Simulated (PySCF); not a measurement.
# [S4]2− ([S4]2-): CISD/STO-3G

What is the vertical singlet–triplet gap of [S4]2− ([S4]2-) at CISD/STO-3G? 

The results are computed with PySCF 2.14.0.

11 further runs of the same task are left out: 2 that didn't finish, 9 set aside as unsound or not needed.

## Step 1: Starting point

The species is [S4]2− (4 atoms), meant as a singlet with charge -2. Geometry: relaxed at GFN2-xTB.

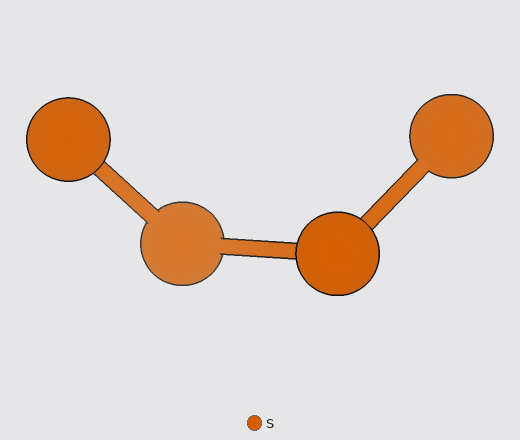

The structure, seen from a chosen angle (sulfur orange).

## Step 2: A single-point energy at CISD/STO-3G

File start.xyz:

```xyz
4
S4
S     -1.447470     0.791440     1.641580
S      0.409070     0.724090     0.917360
S      0.447450     0.225710    -1.132780
S      0.590950    -1.741240    -1.426160
```

File input.py:

```python
from pyscf import gto, ci

molecule = gto.M(
    atom='start.xyz',
    verbose=3,
    max_memory=1860,
    basis='sto-3g',
    charge=-2,
)

hf = molecule.RHF()
hf.conv_tol = 1e-10
hf.kernel()
if not hf.converged:
    hf = hf.newton().run(hf.mo_coeff, hf.mo_occ)

cisd = ci.CISD(hf, frozen=20)
cisd.kernel()
etot = cisd.e_tot
print(f'total energy: {etot:.8f} hartree')
```

The run is started by

```
OMP_NUM_THREADS=1 python input.py
```

Log:

```text
converged SCF energy = -1572.17897108076
E(RCISD) = -1572.250092607106  E_corr = -0.07112152634900032
total energy: -1572.25009261 hartree
```

Wall time 0.73 s (1 thread of Intel Xeon Platinum 8375C at 2.90GHz (Ice Lake), shared host); peak memory 0.12 GiB.

## Step 3: The triplet

File geometry.xyz:

```xyz
4

S     -1.447470     0.791440     1.641580
S      0.409070     0.724090     0.917360
S      0.447450     0.225710    -1.132780
S      0.590950    -1.741240    -1.426160
```

File run.py:

```python
from pyscf import gto, scf, ci

mol = gto.M(
    atom='geometry.xyz',
    spin=2,
    max_memory=1860,
    verbose=3,
    charge=-2,
    basis='sto-3g',
)

mf = scf.UHF(mol)
mf.conv_tol = 1e-10
mf.kernel()
if not mf.converged:
    mf = mf.newton().run(mf.mo_coeff, mf.mo_occ)

cisd = ci.CISD(mf, frozen=20)
cisd.kernel()
etot = cisd.e_tot
print(f'total energy: {etot:.8f} hartree')
```

The run is started by

```
OMP_NUM_THREADS=1 python run.py
```

Log:

```text
WARN: HOMO 0.0374151073657871 >= LUMO -0.205423644491866

converged SCF energy = -1572.0083535397  <S^2> = 2.017024  2S+1 = 3.0113279
E(UCISD) = -1572.092562781228  E_corr = -0.08420924152446943
total energy: -1572.09256278 hartree
```

Run time: 0.99 s. Hardware: 1 thread of Intel Xeon Platinum 8375C at 2.90GHz (Ice Lake), shared host; peak memory 0.11 GiB.

## Step 4: Outcome

Level: CISD/STO-3G, 20 core orbitals frozen.

| quantity | value |
| --- | --- |
| singlet: total energy | -1572.25009 Eh |
| singlet: HOMO energy (Hartree–Fock orbitals) | 8.34 eV |
| singlet: LUMO energy (Hartree–Fock orbitals) | 21.19 eV |
| singlet: HOMO–LUMO gap (to an unbound level, set by the basis) | 12.84 eV |
| singlet: correlation energy (20 core orbitals frozen) | -71.1 mEh |
| triplet: total energy | -1572.09256 Eh |
| triplet: HOMO energy (Hartree–Fock orbitals) (highest over α and β) | 12.10 eV |
| triplet: LUMO energy (Hartree–Fock orbitals) (lowest over α and β) | 15.91 eV |
| triplet: correlation energy (20 core orbitals frozen) | -84.2 mEh |
| triplet: ⟨S²⟩ of the reference determinant | 2.017 |
| vertical energy of the triplet above the singlet | 4.287 eV |

In words: At this shape the triplet lies 4.29 eV (414 kJ/mol) above the singlet. For an anion a state so high probably lies above electron detachment. In a minimal basis such a difference can be off by several eV, whatever the method. The HOMO (singlet) lies at positive energy, 8.34 eV: the electron is unbound at this level or held by a compact basis; values depend on the basis. Mulliken charges (triplet) of the mean-field density run from -0.66 on S1 to -0.34 on S3. The HOMO (triplet) lies at positive energy, 12.10 eV: the electron is unbound at this level or held by a compact basis; values depend on the basis.
